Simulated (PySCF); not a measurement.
C$_{3}$H$_{9}$ClSn, SMILES `C[Sn](C)(C)Cl`.

PySCF calculation, PBE/def2-TZVP, gas phase; geometry: GFN2-xTB. Core potentials replace the inner electrons of Sn; spin–orbit coupling isn't included. No frequency check shows the geometry to be a minimum. GFN2-xTB bond lengths at metals and heavier atoms can be off by up to 0.1 Å and shapes distorted, which carries into these values.

Geometry (Å), atoms numbered from 1:

```
C1       0.8197    1.6507    1.3457
Sn2      0.2484   -0.0003    0.0009
C3       0.8122   -1.9921    0.7614
C4       0.8356    0.3362   -2.0970
Cl5     -2.0853    0.0036   -0.0086
H6       1.8988    1.7226    1.4117
H7       0.4201    2.5833    0.9651
H8       0.4009    1.4706    2.3362
H9       1.8910   -2.0854    0.8008
H10      0.4134   -2.1261    1.7576
H11      0.4091   -2.7572    0.1083
H12      1.9154    0.3519   -2.1850
H13      0.4396    1.2829   -2.4378
H14      0.4361   -0.4577   -2.7171
```

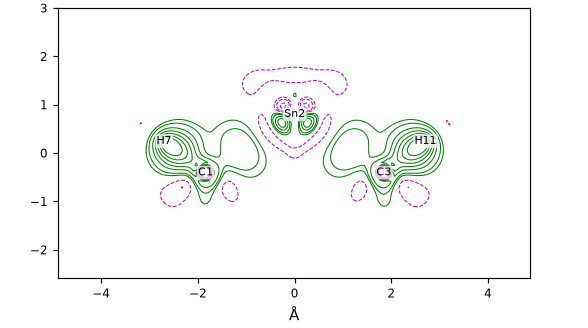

Deformation density (molecule less spherical, spin-averaged free atoms) in the plane of C1, Sn2, C3, H7 and H11; contours at ±0.05 to ±0.8 e/Å³; solid green lines: gain, dashed magenta lines: loss.

Q: How much density has each bond in this plane gained at its critical point, relative to the free atoms?

A: C1–H7 and C3–H11: +0.67 e/Å³ at the bond critical point (bond length 1.08 Å, Mayer order 1.0). C1–Sn2 and Sn2–C3: +0.14 e/Å³ at the bond critical point (bond length 2.21 Å, Mayer order 0.8). In all, 2.8 electrons gather in the regions of gain relative to the promolecule. A small or negative value marks a very polar bond, one between electron-rich atoms, whose free-atom densities already overlap strongly, a long bond to a heavier atom, or a closed-shell contact such as a hydrogen bond.

Q: Where do the Hirshfeld charges lie?

A: The highest Hirshfeld charge is on Sn2 (+0.50 e), the lowest on Cl5 (−0.24 e).

| atom | charge (e) |
| --- | --- |
| C1 | −0.20 |
| Sn2 | +0.50 |
| C3 | −0.20 |
| C4 | −0.20 |
| Cl5 | −0.24 |
| H6 | +0.04 |
| H7 | +0.04 |
| H8 | +0.04 |
| H9 | +0.03 |
| H10 | +0.04 |
| H11 | +0.04 |
| H12 | +0.04 |
| H13 | +0.04 |
| H14 | +0.04 |

Time and hardware: the PySCF run behind this (14 atoms in its input) took 34 s of wall time on one thread of Intel Xeon 6975P-C (Granite Rapids). The host was shared with other jobs.
